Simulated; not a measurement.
# Calculations on AlPNH7

Part 1: Relaxation

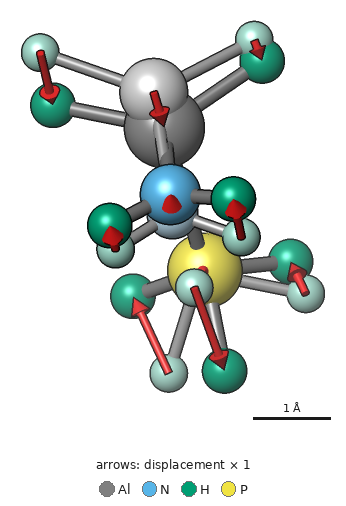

A relaxation of AlPNH₇. The starting structure is drawn faded, the final one solid; red arrows show the displacements, at their true length. The two geometries are superimposed by the best rigid fit.

The picture is a ball-and-stick view, seen from a free direction.

The run was meant to prepare an end point of a later path (reaction) calculation, from a guessed geometry; whether the relaxed structure still is that end point isn't judged here.

These are results of RKS PBE0-D4/6-31G* in the program, not measurements.

Input file:
```yaml
crystal:
  periodic: [false, false, false]
  atoms:
    - { symbol: Al, position_ang: [0.175016, -0.370942, 0.109587] }
    - { symbol: "N", position_ang: [0.052734, -0.420955, 1.972323] }
    - { symbol: H, position_ang: [-0.812304, -0.597217, 2.464978] }
    - { symbol: H, position_ang: [0.847649, -0.579339, 2.576809] }
    - { symbol: H, position_ang: [1.627294, -0.397673, -0.528533] }
    - { symbol: H, position_ang: [-1.201782, -0.288877, -0.677201] }
    - { symbol: P, position_ang: [-0.539054, 2.924652, 0.965629] }
    - { symbol: H, position_ang: [-1.922724, 3.071213, 1.252636] }
    - { symbol: H, position_ang: [-0.120408, 3.900826, 1.912776] }
    - { symbol: H, position_ang: [-0.355321, 1.806411, 1.831296] }
basis:
  gaussian: { orbitals: "6-31G*" }
hamiltonian:
  xc: pbe0
  dispersion: d4
relax:
  f_tol: 0.03
  max_steps: 50
output:
  orbitals: {}
```

Command:
```bash
dft run input.yaml --threads 1 --pin off --max-ram 2048MiB --backend cpu --events-out ev --progress --plain --runs-dir out
```

> Which element moves most?

Hydrogen: up to 1.27 Å, against 0.53 Å for aluminium.

> What happened in the run?

Over 12 geometry steps the energy falls by 48.5 kJ/mol. The largest force component goes from 1.6 to 0.011 eV/Å. The atom that moves furthest after the best rigid fit is H10 (1.27 Å). Largest moves by element: H 1.27 Å, Al 0.53 Å, N 0.47 Å, P 0.46 Å. Near-neighbour distances that change, for instance: Al1–P7 3.479 → 2.662 Å, Al1–N2 1.867 → 1.796 Å, Al1–H5 1.587 → 1.601 Å, P7–H10 1.426 → 1.413 Å. New bonds form, among them: Al1–P7 (3.48 → 2.66 Å). Bond angles that change, for instance: H5–Al1–H6 126.5° → 122.6°, H8–P7–H9 94.7° → 97.2°. The run took 42 s on 1 thread of Arm Neoverse V2 (shared host), peak memory 0.14 GiB.

Limits of the set-up: the start holds two separate molecules, 2.3 Å apart at their closest, whose relative position is a soft coordinate.

Part 2: Relaxation

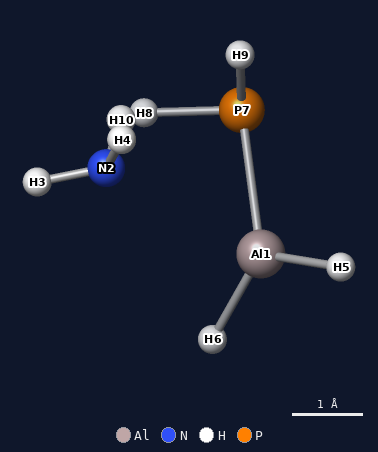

Starting structure of AlPNH7. The picture is a ball-and-stick view, seen from a free direction.

The run was meant to prepare an end point of a later path (reaction) calculation, from a guessed geometry; whether the relaxed structure still is that end point isn't judged here.

These are results of RKS PBE0-D4/6-31G*, not measurements.

Input file:
```yaml
crystal:
  periodic: [false, false, false]
  atoms:
    - { symbol: Al, position_ang: [-0.059324, 0.58701, -0.476015] }
    - { symbol: "N", position_ang: [-0.169109, 0.057745, 2.573523] }
    - { symbol: H, position_ang: [-0.925632, -0.357775, 3.10699] }
    - { symbol: H, position_ang: [0.685711, -0.026, 3.11418] }
    - { symbol: H, position_ang: [1.446327, 0.172029, -0.786683] }
    - { symbol: H, position_ang: [-1.305379, -0.208253, -1.070207] }
    - { symbol: P, position_ang: [-0.45918, 2.686068, 0.36884] }
    - { symbol: H, position_ang: [-1.583927, 2.373776, 1.17951] }
    - { symbol: H, position_ang: [0.491585, 2.69699, 1.425281] }
    - { symbol: H, position_ang: [-0.369972, 1.06651, 2.44488] }
basis:
  gaussian: { orbitals: "6-31G*" }
hamiltonian:
  xc: pbe0
  dispersion: d4
relax:
  f_tol: 0.03
  max_steps: 50
```

Command:
```bash
dft run input.yaml --threads 1 --pin off --max-ram 2048MiB --backend cpu --events-out ev --progress --plain --runs-dir out
```

> Predict the outcome.

After 20 accepted moves (23 points after the start) the energy has fallen by 1.103 eV. The largest force component goes from 0.95 to 0.027 eV/Å. The line search rejected the trial steps at points 10, 18, 20 of the run, counted from 0. The forces were under the threshold at step 8 (counted from 0), but the run went on from there. The largest move after the best rigid fit is that of H3, 1.26 Å. By element the largest moves are H 1.26 Å, Al 0.66 Å, N 0.39 Å, P 0.33 Å. Some distances before and after: Al1–N2 3.097 → 2.075 Å, Al1–P7 2.298 → 2.365 Å, N2–H10 1.037 → 1.019 Å, Al1–H5 1.592 → 1.605 Å. New bonds form, among them: Al1–N2 (3.10 → 2.07 Å). Among the angles between lasting bonds that change: Al1–P7–H9 99.4° → 96.3°, H5–Al1–P7 118.3° → 115.2°, H5–Al1–H6 122.5° → 119.5°. The run took 77 s on 1 thread of Arm Neoverse V2, on a shared host, peak memory 0.14 GiB.

Final geometry:

```xyz
10

Al   -0.1205    0.5332    0.1764
N    -0.2264    0.0257    2.1856
H    -0.1872   -0.9857    2.3089
H     0.5470    0.4334    2.7092
H     1.3426   -0.0399   -0.1516
H    -1.4154   -0.2552   -0.3530
P    -0.3054    2.8911    0.1606
H    -1.4313    2.9591    1.0364
H     0.6416    3.1290    1.2027
H    -1.0939    0.3574    2.6050
```

The end point in the same view:

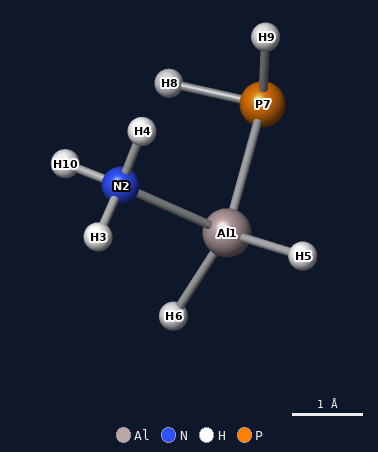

Part 3: Path

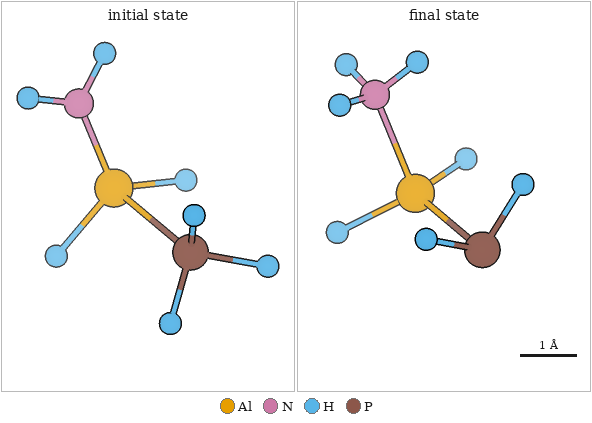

The two relaxed end points of a path for AlPNH7. Style: ball-and-stick. Shown from a free direction.

The calculation used an electronic-structure code, RKS PBE0-D4/6-31G*.

Run with 7 movable images; climbing image; force threshold 0.05 eV/Å; iteration limit 57.

Start:
```xyz
10

Al    0.0318    0.0473    0.4013
N     0.1149   -0.8961    1.9278
H    -0.6554   -1.4189    2.3199
H     0.9608   -1.0656    2.4531
H     1.4265    0.4961   -0.2447
H    -1.3098   -0.1039   -0.4596
P    -0.5805    2.5119    1.1981
H    -1.7737    3.1335    0.7631
H     0.2879    3.5978    0.9404
H    -0.7513    2.7462    2.5808
```

End:
```xyz
10

Al   -0.1732    0.5828    0.1556
N    -0.1948   -0.0229    2.1400
H    -0.1665   -1.0397    2.2114
H     0.6084    0.3472    2.6464
H     1.2637    0.0064   -0.2683
H    -1.5038   -0.1599   -0.3509
P    -0.3201    2.9409    0.2646
H    -1.4034    2.9808    1.1944
H     0.6775    3.1132    1.2718
H    -1.0366    0.2994    2.6153
```

### What barrier does the band find between them, and by what path?

The highest point, image 5, lies 74.0 kJ/mol above the start and 134.3 kJ/mol above the end; the end is at −60.3 kJ/mol relative to the start. A hydrogen atom shifts from one atom to another. Breaking: P7–H10 (1.41 → 1.61 at the top → 3.61 Å). Forming: N2–H10 (3.80 → 1.53 at the top → 1.02 Å). The band converged in 21 iterations, with a climbing image at the top. At the top, the vibrational analysis gives one imaginary mode (1137i cm⁻¹), as a transition state must have.

Energies of the converged images:

| image | path (Å) | E (kJ/mol) |
| --- | --- | --- |
| 0 | 0.00 | 0.0 |
| 1 | 0.68 | 0.2 |
| 2 | 1.36 | 0.0 |
| 3 | 2.03 | 5.1 |
| 4 | 2.71 | 26.1 |
| 5 | 3.39 | 74.0 |
| 6 | 4.29 | -26.1 |
| 7 | 5.19 | -58.7 |
| 8 | 6.09 | -60.3 |

The geometry at the top of the path:

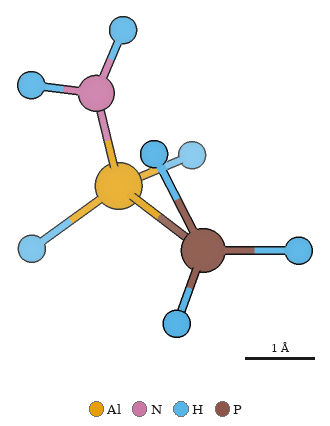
